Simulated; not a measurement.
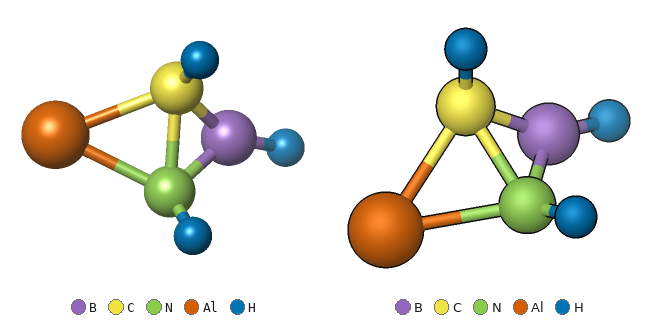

Two views of one molecule.

> Which formula does it have?

CH₃AlBN, 7 atoms: 1 carbon, 3 hydrogen, 1 aluminium, 1 boron and 1 nitrogen.

> Count the bonded pairs by element.

1 C–B, 1 C–N, 1 C–H, 1 B–H, 1 Al–N, 1 B–N, 1 N–H, 1 C–Al. Sticks follow a distance rule.

> Which point group does it belong to?

C1.

More results for the same structure follow; atom numbers are the same in all pictures, views and colours differ. Computed geometry: PBE0-D4/def2-TZVP optimisation. No frequency run is at hand to confirm it as a minimum.

### Geometry

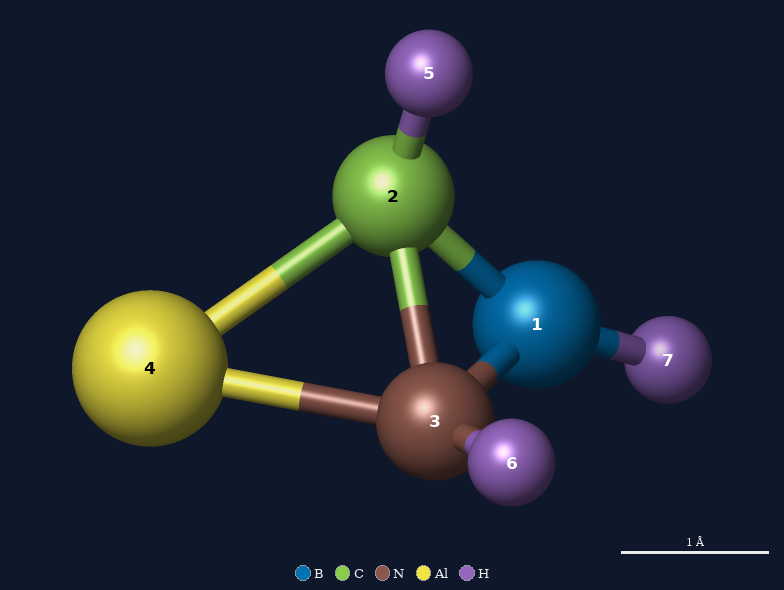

No frequency run is at hand to confirm it as a minimum.

Give the bond lengths.

| bond | length (Å) |
| --- | --- |
| B1–C2 | 1.460 |
| B1–N3 | 1.455 |
| B1–H7 | 1.183 |
| C2–N3 | 1.632 |
| C2–Al4 | 2.050 |
| C2–H5 | 1.087 |
| N3–Al4 | 1.996 |
| N3–H6 | 1.016 |

### Electronic properties

No frequency run is at hand to confirm it as a minimum. Properties computed with RKS PBE0-D4/def2-TZVPP.

Predict the main results.

- HOMO energy (Kohn–Sham orbital): −5.69 eV
- LUMO energy (Kohn–Sham orbital): −1.03 eV
- HOMO–LUMO gap: 4.66 eV
- dispersion correction: −11.7 kJ/mol

### Dipole moment

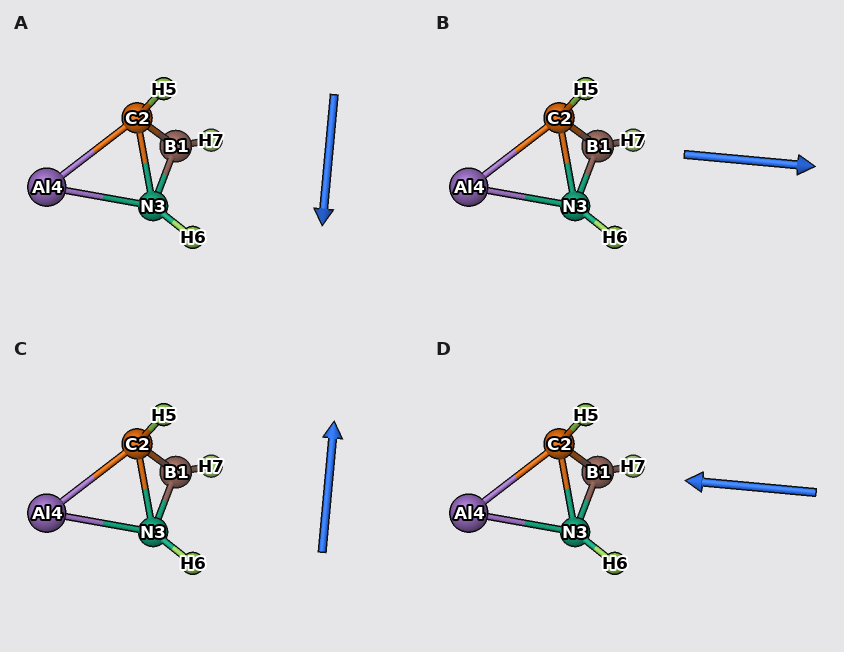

The same molecule four times, each with an arrow. No frequency run is at hand to confirm it as a minimum. Properties computed with RKS PBE0-D4/def2-TZVP.

> Which arrow points along the dipole moment, from the negative to the positive end?

B. The dipole moment is 2.62 D; it points from the side of Al4 to the side of H6, H7 (the outermost atoms at the two ends).

### Charges

The questions are on Mulliken charges. No frequency run is at hand to confirm it as a minimum. Properties computed with RKS PBE0-D4/def2-TZVP.

> Which atom carries the highest charge (most positive or least negative)?

H6 (0.23 e).

> And the lowest?

C2, N3 (−0.27 e).

Give the Mulliken charges atom by atom.

```tsv
atom	value (e)
B1	0.02
C2	−0.27
N3	−0.27
Al4	0.09
H5	0.14
H6	0.23
H7	0.05
```

Mulliken values depend strongly on the basis set and can even reverse the polarity of a bond.

Wall-clock times with 7 atoms in the input: PBE0-D4/def2-TZVPP, 2.5 s; PBE0-D4/def2-TZVP, 20 s. They ran on 2 threads of Arm Neoverse V2. Launch command: `dft run in.yaml --threads 2 --pin off --events-out ev --progress --plain --max-ram 4352MiB`. Each time covers all that its run computed. The hosts were shared, and the program was a development build.
